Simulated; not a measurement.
The system is LiY (hypothetical), space group Pm-3m.

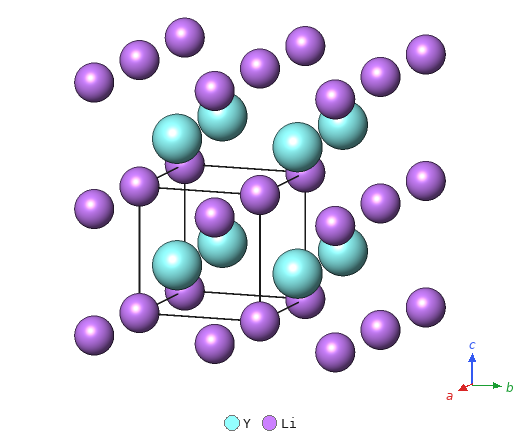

The structure (yttrium teal, lithium purple). 2×2×2 cells are drawn. Some periodic images of atoms are drawn too.

```xyz
2
Lattice="3.6813 0.0000 0.0000 0.0000 3.6813 0.0000 0.0000 0.0000 3.6813" Properties=species:S:1:pos:R:3 pbc="T T T"
Y     1.8407    1.8407    1.8407
Li    0.0000    0.0000    0.0000
```

Computed with an electronic-structure code: DFT PBEsol, scalar-relativistic, plane waves, PAW. Settings: cutoff 420 eV, 12×12×12 k-mesh, Methfessel-Paxton occupations, smearing width 0.15 eV, 4×4×4 q-mesh.

No LO-TO term.

Predict the vibrational modes at Γ.

2 atoms give 6 modes, of which three are translations at zero and 3 are optical. In the optical mode the centre of mass rests, so Li takes the share M(Y)/(M(Li) + M(Y)) = 93 % of the kinetic energy. The highest mode in this list at Γ lies at 332.1 cm⁻¹.

No LO-TO term. The modes at Γ (shares of kinetic energy by element, %):

| mode | frequency (cm⁻¹) | symmetry | Y % | Li % |
| --- | --- | --- | --- | --- |
| 1 | 0.0 | T1u | 93 | 7 |
| 2 | 0.0 | T1u | 93 | 7 |
| 3 | 0.0 | T1u | 93 | 7 |
| 4 | 332.1 | T1u | 7 | 93 |
| 5 | 332.1 | T1u | 7 | 93 |
| 6 | 332.1 | T1u | 7 | 93 |

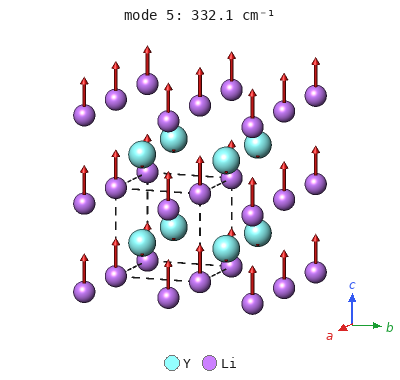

Displacement patterns of mode 5 at Γ; arrows are exaggerated. 2×2×2 cells are drawn.

Wall times in the study that this comes from, which may hold more runs than are used here (PBEsol, LiY, 2 atoms, cutoff 420 eV), all on 4 threads of Arm Neoverse V2, shared host:

| run | k-mesh | q-mesh | runs | wall time |
| --- | --- | --- | --- | --- |
| SCF | 6×6×6 | – | 1 | 0.3 s |
| cell relaxation | 12×12×12 | – | 3 | 1.5 to 2.4 s each |
| DFPT phonons | 12×12×12 | 4×4×4 | 6 | 2.8 to 3 min each |
| SCF | 12×12×12 | – | 5 | 0.65 to 0.69 s each |

[Logs are printed without paths, hosts, clocks, repeated set-up lines and the standing remarks that a program may print on its own settings, such as how far it seeks lower states.]

[Hosts, paths, dates, database ids (printed as entryN), source tags and the programs' standing remarks are cut or masked in the printed files.]

[A step with changed settings may run another functional than the one named; its input shows which.]
